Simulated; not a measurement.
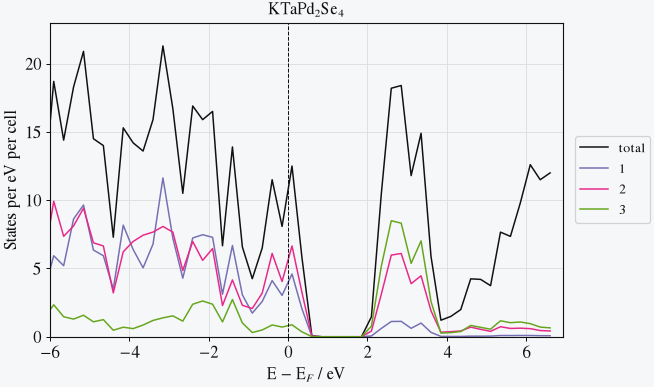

Density of states. Energies are counted from the Fermi level. The partial curves are projected on Löwdin-orthogonalised atomic shells; they sum to less than the total at higher energies, where shells without a projector contribute.

Calculation on KTaPd2Se4, space group Ama2 (No. 40), 16 atoms in the cell, a structure borrowed from another compound.

Computed with an electronic-structure code: DFT with r2SCAN, PAW plane waves, no spin polarisation, 5×6×6 k mesh, Gaussian smearing of 0.035 eV.

**Assign each number in the legend. The candidates: Pd, Se, Ta.**

1 is Pd; 2 is Se; 3 is Ta.

**Metal or insulator, and how many states lie at the Fermi level?**

It is a metal. The density of states at the Fermi level is about 10 per eV and cell (mean within 0.25 eV), or 0.64 per atom.

The structure was built from a prototype or by substitution, so it need not be a known phase. The atoms aren't at rest in this cell (largest force 2.4 eV/Å), so the relaxed material can differ. The cell is at 10 GPa in this functional. Spin-orbit coupling is left out, which matters for Ta.

Timing: the run behind this (16 atoms in its input) took 8.5 min (wall time) on one thread (processor not recorded). The program was a development build.
